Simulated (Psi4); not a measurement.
**Run report: PH$_{2}$, polarizability calculation**

System: PH$_{2}$, multiplicity 2, SMILES [PH2].
Method: PBE/cc-pVTZ, UKS (Psi4 1.11).

The geometry comes from this level: PBE0-D4/def2-TZVP.

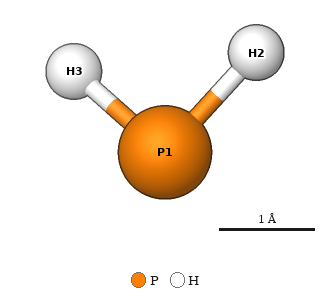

Fig. 1: The structure as given in the input (ball-and-stick view, seen at a tilt; atoms are numbered from 1 in the order of the input). Bond lengths as drawn: H–P 1.42 Å.

### Input (calc.dat)
```
memory 1600 mb

molecule geom {
  0 2
  P      0.525730    -0.309370     0.258210
  H      0.114640     1.051490     0.176750
  H     -0.640370    -0.742120    -0.434970
  symmetry c1
}

set {
  basis                cc-pVTZ
  reference            uks
  puream               true
  scf_type             pk
  dft_radial_points    99
  dft_spherical_points 590
  maxiter              100
}

energy_value, wavefunction = properties('pbe', properties=['dipole_polarizabilities'], return_wfn=True)
```

Hardware: 1 thread of AMD EPYC 7571, 16 GiB of memory available, shared host.

Run as:
```bash
psi4 -n 1 calc.dat calc.out
```

### Log
```
Psi4 1.11 release

   => Loading Basis Set <=

    Name: CC-PVTZ
    Role: ORBITAL
    Keyword: BASIS

         ---------------------------------------------------------
                                   SCF
                              UKS Reference
                        1 Threads,   1525 MiB Core
         ---------------------------------------------------------

  ==> Geometry <==

    Molecular point group: c1
    Full point group: Cs

    Geometry (in Angstrom), charge = 0, multiplicity = 2:

       Center              X                  Y                   Z               Mass
    ------------   -----------------  -----------------  -----------------  -----------------
         P            0.053614617855    -0.028479080035     0.000000000000    30.973761998420
         H           -0.345407113057     1.338397767951    -0.000000000000     1.007825032230
         H           -1.302345582071    -0.463142422308    -0.000000000000     1.007825032230

  Running in c1 symmetry.

  Rotational constants: A =      9.02270  B =      8.03923  C =      4.25131 [cm^-1]
  Rotational constants: A = 270493.81723  B = 241010.12787  C = 127451.11763 [MHz]
  Nuclear repulsion =   11.408385682516982

  Charge       = 0
  Multiplicity = 2
  Electrons    = 17
  Nalpha       = 9
  Nbeta        = 8

  ==> Algorithm <==

  SCF Algorithm Type is PK.
  DIIS enabled.
  MOM disabled.
  Fractional occupation disabled.
  Guess Type is SAD.
  Energy threshold   = 1.00e-06
  Density threshold  = 1.00e-06
  Integral threshold = 1.00e-12

  ==> Primary Basis <==

  Basis Set: CC-PVTZ
    Blend: CC-PVTZ
    Number of shells: 24
    Number of basis functions: 62
    Number of Cartesian functions: 69
    Spherical Harmonics?: true
    Max angular momentum: 3

  ==> DFT Potential <==

   => LibXC <=

    Version 7.1.2

   => Composite Functional: PBE <=

    PBE GGA Exchange-Correlation Functional

    Deriv               =              1
    GGA                 =           TRUE
    Meta                =          FALSE

    Exchange Hybrid     =          FALSE
    MP2 Hybrid          =          FALSE

   => Exchange Functionals <=

    1.0000     XC_GGA_X_PBE

   => Correlation Functionals <=

    1.0000     XC_GGA_C_PBE

   => LibXC Density Thresholds  <==

    XC_GGA_C_PBE:  1.00E-12
    XC_GGA_X_PBE:  1.00E-15

   => Molecular Quadrature <=

    Radial Scheme          =       TREUTLER
    Pruning Scheme         =           NONE
    Nuclear Scheme         =       TREUTLER

    Blocking Scheme        =         OCTREE
    BS radius alpha        =              1
    Pruning alpha          =              1
    Radial Points          =             99
    Spherical Points       =            590
    Total Points           =         167702
    Total Blocks           =           1292
    Max Points             =            256
    Max Functions          =             62
    Weights Tolerance      =       1.00E-15

  ==> Integral Setup <==

  Using in-core PK algorithm.
   Calculation information:
      Number of atoms:                   3
      Number of AO shells:              24
      Number of primitives:             76
      Number of atomic orbitals:        69
      Number of basis functions:        62

      Integral cutoff                 1.00e-12
      Number of threads:                 1

  Performing in-core PK
  Using 3816162 doubles for integral storage.
  We computed 45150 shell quartets total.
  Whereas there are 45150 unique shell quartets.

  ==> DiskJK: Disk-Based J/K Matrices <==

    J tasked:                  Yes
    K tasked:                   No
    wK tasked:                  No
    Memory [MiB]:              844
    Schwarz Cutoff:          1E-12

  Cached 100.0% of DFT collocation blocks in 0.293 [GiB].

  Minimum eigenvalue in the overlap matrix is 3.5382712849E-03.
  Reciprocal condition number of the overlap matrix is 7.7098276796E-04.
    Using symmetric orthogonalization.

  ==> Pre-Iterations <==

  SCF Guess: Superposition of Atomic Densities via on-the-fly atomic UHF (no occupation information).

   -------------------------
    Irrep   Nso     Nmo
   -------------------------
     A         62      62
   -------------------------
    Total      62      62
   -------------------------

  ==> Iterations <==

                        Total Energy        Delta E     RMS |[F,P]|

   @UKS iter SAD:  -342.08062494173134   -3.42081e+02   0.00000e+00
   @UKS iter   1:  -342.29985614698603   -2.19231e-01   5.24165e-03 ADIIS/DIIS
   @UKS iter   2:  -342.31695205400274   -1.70959e-02   4.20176e-03 ADIIS/DIIS
   @UKS iter   3:  -342.35113707683740   -3.41850e-02   4.42711e-04 ADIIS/DIIS
   @UKS iter   4:  -342.35164903673842   -5.11960e-04   1.63185e-04 ADIIS/DIIS
   @UKS iter   5:  -342.35173639730124   -8.73606e-05   2.53970e-05 DIIS
   @UKS iter   6:  -342.35173836225573   -1.96495e-06   2.09790e-06 DIIS
   @UKS iter   7:  -342.35173838351591   -2.12602e-08   2.53446e-07 DIIS
  Energy and wave function converged.

  ==> Post-Iterations <==

   Electrons on quadrature grid:
      Nalpha   =    9.0000000498 ; deviation = 4.982e-08
      Nbeta    =    8.0000000515 ; deviation = 5.151e-08
      Ntotal   =   17.0000001013 ; deviation = 1.013e-07

   @Spin Contamination Metric:   5.117614476E-03
   @S^2 Expected:                7.500000000E-01
   @S^2 Observed:                7.551176145E-01
   @S   Expected:                5.000000000E-01
   @S   Observed:                5.000000000E-01

    Orbital Energies [Eh]
    ---------------------

    Alpha Occupied:

       1A    -76.345893     2A     -6.323618     3A     -4.545537
       4A     -4.539860     5A     -4.536441     6A     -0.578572
       7A     -0.348583     8A     -0.276537     9A     -0.220396

    Alpha Virtual:

      10A     -0.006024    11A      0.010255    12A      0.153267
      13A      0.167360    14A      0.211554    15A      0.212875
      16A      0.219135    17A      0.238471    18A      0.247652
      19A      0.324480    20A      0.380115    21A      0.468379
      22A      0.540249    23A      0.729054    24A      0.767658
      25A      0.794991    26A      0.843414    27A      1.000044
      28A      1.060575    29A      1.167406    30A      1.173560
      31A      1.177159    32A      1.243454    33A      1.327304
      34A      1.380120    35A      1.448201    36A      1.456103
      37A      1.459126    38A      1.539680    39A      1.605931
      40A      1.644817    41A      1.827812    42A      1.981995
      43A      2.272101    44A      2.395851    45A      2.548902
      46A      3.107084    47A      3.157760    48A      3.162300
      49A      3.289082    50A      3.406311    51A      3.461928
      52A      3.478066    53A      3.496449    54A      3.602977
      55A      3.842940    56A      3.860527    57A      3.881951
      58A      4.004747    59A      4.044916    60A      4.094369
      61A      4.622409    62A      5.174732

    Beta Occupied:

       1A    -76.342506     2A     -6.319724     3A     -4.537502
       4A     -4.534857     5A     -4.534249     6A     -0.553183
       7A     -0.342067     8A     -0.263667

    Beta Virtual:

       9A     -0.151673    10A     -0.000060    11A      0.022431
      12A      0.170945    13A      0.186615    14A      0.221607
      15A      0.253643    16A      0.259418    17A      0.261664
      18A      0.280194    19A      0.331073    20A      0.396352
      21A      0.492888    22A      0.549093    23A      0.744202
      24A      0.772311    25A      0.821788    26A      0.853070
      27A      1.010343    28A      1.095359    29A      1.185735
      30A      1.208466    31A      1.214235    32A      1.281295
      33A      1.355932    34A      1.422221    35A      1.460328
      36A      1.489909    37A      1.521954    38A      1.574452
      39A      1.615053    40A      1.649954    41A      1.871928
      42A      1.988840    43A      2.278943    44A      2.398977
      45A      2.551010    46A      3.106920    47A      3.157169
      48A      3.165342    49A      3.291633    50A      3.412649
      51A      3.458948    52A      3.483117    53A      3.502173
      54A      3.599246    55A      3.848129    56A      3.856567
      57A      3.886914    58A      4.006521    59A      4.044909
      60A      4.094960    61A      4.621858    62A      5.182468

    Final Occupation by Irrep:
              A
    DOCC [     8 ]
    SOCC [     1 ]
    NA   [     9 ]
    NB   [     8 ]

  @UKS Final Energy:  -342.35173838351591

   => Energetics <=

    Nuclear Repulsion Energy =             11.4083856825169825
    One-Electron Energy =                -495.5561266968164773
    Two-Electron Energy =                 165.5414277684711806
    DFT Exchange-Correlation Energy =     -23.7454251376876364
    Empirical Dispersion Energy =           0.0000000000000000
    VV10 Nonlocal Energy =                  0.0000000000000000
    Total Energy =                       -342.3517383835159080

  UHF NO Occupations:
  HONO-2 :    7  A 1.9996514
  HONO-1 :    8  A 1.9980154
  HONO-0 :    9  A 1.0000000
  LUNO+0 :   10  A 0.0019846
  LUNO+1 :   11  A 0.0003486
  LUNO+2 :   12  A 0.0002268
  LUNO+3 :   13  A 0.0000005

Computation Completed

Properties will be evaluated at   0.000000,   0.000000,   0.000000 [a0]

Properties computed using the PBE density matrix

 Multipole Moments:

 ------------------------------------------------------------------------------------
     Multipole            Electronic (a.u.)      Nuclear  (a.u.)        Total (a.u.)
 ------------------------------------------------------------------------------------

 L = 1.  Multiply by 2.5417464519 to convert [e a0] to [Debye]
 Dipole X            :          1.3780042           -1.5940472           -0.2160429
 Dipole Y            :         -0.7319721            0.8467280            0.1147558
 Dipole Z            :          0.0000000           -0.0000000            0.0000000
 Magnitude           :                                                    0.2446292

 ------------------------------------------------------------------------------------

         ---------------------------------------------------------
                       CPSCF Linear Response Solver
         ---------------------------------------------------------

   ==> Requested Responses <==

    Dipole polarizabilities

   ==> Coupled-Perturbed UKS Solver <==

    Maxiter             =         100
    Convergence         =   1.000E-06
    Number of equations =           6
   -----------------------------------------------------
     Iter   Residual RMS      Max RMS  Remain  Time [s]
   -----------------------------------------------------
    Guess      2.983e+00    3.049e+00       3         4
        1      7.943e-01    8.337e-01       3         9
        2      1.469e-01    2.019e-01       3        13
        3      3.617e-02    4.578e-02       3        18
        4      8.904e-03    1.214e-02       3        22
        5      1.898e-03    3.012e-03       3        26
        6      3.568e-04    5.768e-04       3        31
        7      7.427e-05    1.126e-04       3        35
        8      2.024e-05    3.352e-05       2        40
        9      3.829e-06    5.598e-06       2        43
       10      6.222e-07    7.909e-07       0        47
   -----------------------------------------------------

    Solver has converged.

   ==> Response Properties <==

    => Dipole polarizabilities <=

              X          Y          Z
    ----- ---------- ---------- ----------
      X     26.57866    0.28220   -0.00000
      Y      0.28220   26.96013   -0.00000
      Z     -0.00000   -0.00000   19.49504

	total time  =         59 seconds =       0.98 minutes

    Psi4 run time: 0:00:58.83
```

### Key numbers

- outcome: converged
- total energy: −342.351738 hartree
- basis functions: 62
- ⟨S²⟩: 0.755
- dipole moment: 0.62 D
- wall time: 61 s
- peak memory: 0.73 GiB
